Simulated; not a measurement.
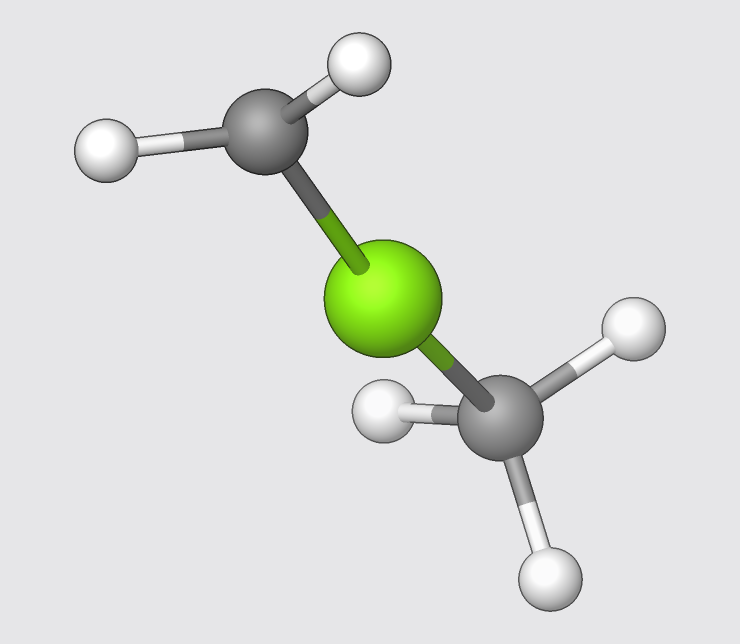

Rendered structure (ball-and-stick style). Every bond is drawn as one stick, whatever its order. Colours: carbon grey, magnesium green, hydrogen white.

The species has charge −1 and is a spin singlet. Computed geometry: PBE0-D4/def2-TZVPD optimisation. No frequency run is at hand to confirm it as a minimum.

Description:

Formula C2H5Mg(-). SMILES: `[CH2-][Mg][CH3]`. The point group is Cs. Coordination, clear cases only: 1 C tetrahedral.

Timing: the PBE0-D4/def2-TZVPD relaxation behind this (8 atoms in its input) took 15 s on 2 threads of Intel Xeon 6975P-C. The host was shared, and the program was a development build.
